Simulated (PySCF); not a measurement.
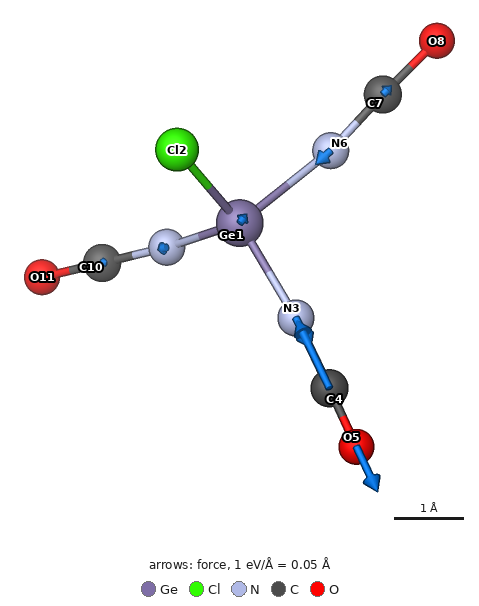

Starting geometry of GeC$_{3}$N$_{3}$O$_{3}$Cl with the computed forces as blue arrows. A ball-and-stick model, seen at a tilt.

The start comes from GFN2-xTB. Its atoms were then displaced at random by about 0.03 Å.

Computed with PBE0-D3(BJ)/def2-SVP geometry optimisation, gas phase in PySCF. 

Q: What follows when this structure is relaxed?

A: It isn't relaxed: the largest force vector, on a C atom, is 25.34 eV/Å. The final displacements have little in common with the starting forces (cosine between the two patterns 0.09). The largest move after the best rigid fit is that of an O atom, 0.49 Å. By element the largest moves are O 0.49 Å, Ge 0.40 Å, N 0.37 Å, Cl 0.30 Å, C 0.11 Å. Near-neighbour distances that change, for instance: C–N 1.349 → 1.206 Å, C–O 1.049 → 1.162 Å, Ge–N 1.893 → 1.784 Å, Ge–N 1.681 → 1.784 Å. Bond angles that change, for instance: Ge–N–C 167.2° → 148.2°, Ge–N–C 165.2° → 148.4°, Ge–N–C 162.9° → 150.1°. After 16 geometry steps the energy has fallen by 2.161 eV.

The PBE0-D3(BJ)/def2-SVP geometry optimisation behind this (11 atoms in its input) took 14 min (wall time) on one thread of Intel Xeon at 2.5 GHz, with a peak memory of 0.81 GiB. The host was shared with other jobs, which can slow a run.
